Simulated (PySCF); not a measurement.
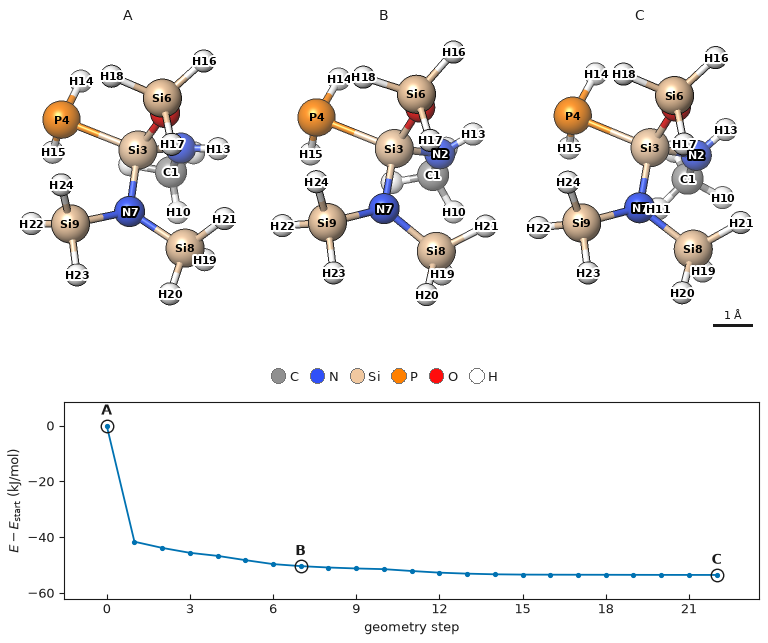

Frames of a relaxation of CH$_{15}$N$_{2}$OPSi$_{4}$, marked on the history of the run. Style: ball-and-stick. Shown from a free direction.

The start comes from GFN2-xTB. Its atoms were then displaced at random by about 0.01 Å.

Method: PySCF 2.14.0, density-fitted response routines, PBE0-D3(BJ)/def2-SVP geometry optimisation, gas phase. 

> Describe the path.

The energy falls by 53.5 kJ/mol in 22 geometry steps. The atom that moves furthest after the best rigid fit is an H atom (1.30 Å). By element the largest moves are H 1.30 Å, Si 0.25 Å, C 0.24 Å, N 0.24 Å, O 0.17 Å, P 0.12 Å. Near-neighbour distances that change, for instance: H–Si 1.426 → 1.494 Å, P–Si 2.206 → 2.261 Å, H–P 1.381 → 1.429 Å, H–Si 1.447 → 1.490 Å. Among the angles between lasting bonds that change: N–Si–N 115.0° → 107.3°, O–Si–H 101.3° → 107.8°, N–Si–H 107.1° → 112.6°. From step 0 to 7: H atoms move most (0.68 Å), energy −50.4 kJ/mol. From step 7 to 22: an H atom moves most (0.80 Å), energy −3.16 kJ/mol.

| step | E − E(0), kJ/mol |
| --- | --- |
| 0 | 0.00 |
| 1 | -41.62 |
| 2 | -43.83 |
| 3 | -45.60 |
| 4 | -46.70 |
| 5 | -48.22 |
| 6 | -49.64 |
| 7 | -50.38 |
| 8 | -50.87 |
| 9 | -51.21 |
| 10 | -51.46 |
| 11 | -52.12 |
| 12 | -52.71 |
| 13 | -53.07 |
| 14 | -53.30 |
| 15 | -53.41 |
| 16 | -53.44 |
| 17 | -53.46 |
| 18 | -53.48 |
| 19 | -53.50 |
| 20 | -53.52 |
| 21 | -53.53 |
| 22 | -53.54 |

The PBE0-D3(BJ)/def2-SVP geometry optimisation behind this (24 atoms in its input) took 14 min of wall time on one thread of Intel Xeon Platinum 8488C, with a peak memory of 1.4 GiB. The host was shared with other jobs, which can slow a run.
